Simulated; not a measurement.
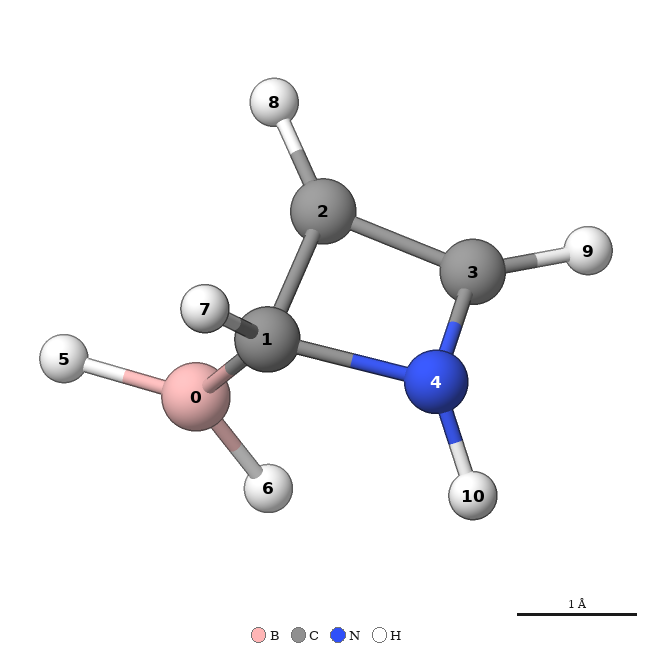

The structure as it stands in the input. Atoms are numbered from 0, in the order of the input.

Input file:

```yaml
crystal:
  periodic: [false, false, false]
  atoms:
    - {symbol: B, position_ang: [-1.142615, 0.712072, -0.169169]}
    - {symbol: C, position_ang: [-0.556055, -0.629892, 0.313472]}
    - {symbol: C, position_ang: [0.496894, 0.358536, 0.803617]}
    - {symbol: C, position_ang: [1.332447, -0.147677, -0.159133]}
    - {symbol: N, position_ang: [0.496519, -1.136327, -0.592536]}
    - {symbol: H, position_ang: [-1.921334, 1.296493, 0.529509]}
    - {symbol: H, position_ang: [-0.894420, 1.096940, -1.275304]}
    - {symbol: H, position_ang: [-1.008272, -1.342837, 0.995802]}
    - {symbol: H, position_ang: [0.625208, 0.952960, 1.692071]}
    - {symbol: H, position_ang: [2.322787, 0.075538, -0.540159]}
    - {symbol: H, position_ang: [0.314240, -1.292706, -1.577671]}
basis:
  gaussian: {orbitals: "6-31G*"}
hamiltonian: {xc: {name: PBE}, dispersion: d3bjatm}
md: {timestep: 2 fs, n_steps: 30, ensemble: nvt_langevin, temperature: 1500, initial_velocities: maxwell_boltzmann, friction: 0.01, seed: 608}
```

Command:

```sh
dft run in.yaml --threads 2 --pin off --events-out ev --progress --plain --max-ram 4352MiB
```

Result (its end):

```
mean field -5364.10828953 eV, -197.1273437171 hartree, gradient 2.4e-5 eV, S^2 0.000000; 1 other end points of the search recorded, 0 dependent functions left out
the calculation of the forces begins
reference -5364.10831361 eV, -197.1273446018 hartree; 18, 18 occupied and 69, 69 virtual orbitals, 1078 factors
md step    30: t =    60.00 fs  T =  1076.1 K  F+E_penalty+E_count = -5364.33208230 eV  E_kin = 1.530098 eV  (51 SCF iters, 5 dispersion substeps)
Total energy: -5364.33210638 eV, -197.1355688344 hartree
Atom 0 at    -0.573702     0.648778    -0.689277 Å, force     2.014990     1.728531    -3.495817 eV/Å
Atom 1 at    -0.485000    -0.474493     0.299590 Å, force     0.873966    -1.844353    -1.189840 eV/Å
Atom 2 at     0.511104     0.513168     0.729623 Å, force     0.914162    -0.091018     2.164298 eV/Å
Atom 3 at     1.523517    -0.362867     0.275473 Å, force    -1.927247    -1.436558    -0.969685 eV/Å
Atom 4 at     0.605684    -1.367612    -0.120210 Å, force     2.311867     1.154228     0.166967 eV/Å
Atom 5 at    -1.522918     1.318284    -0.560305 Å, force    -0.629181     0.926336    -0.107387 eV/Å
Atom 6 at     0.265397     0.721662    -1.795307 Å, force    -1.798442    -0.230866     1.785698 eV/Å
Atom 7 at    -1.406847    -0.880384     0.549821 Å, force    -1.791725    -0.787360     1.665086 eV/Å
Atom 8 at     0.624789     1.011701     1.688941 Å, force    -0.522635     0.944177    -0.093082 eV/Å
Atom 9 at     2.473935    -0.263029    -0.204648 Å, force     1.099712     0.063745     0.126728 eV/Å
Atom 10 at     0.759312    -1.640048    -1.105760 Å, force    -0.545467    -0.426862    -0.052966 eV/Å
Dipole moment:     0.275282    -0.317132     0.096962 e Å
```

The run converged.

Time and hardware: the calculation behind this (11 atoms in its input) took 36 s of wall time on 2 threads of Intel Xeon Platinum 8375C. The host was shared, so the time is rough. The program was a development build.
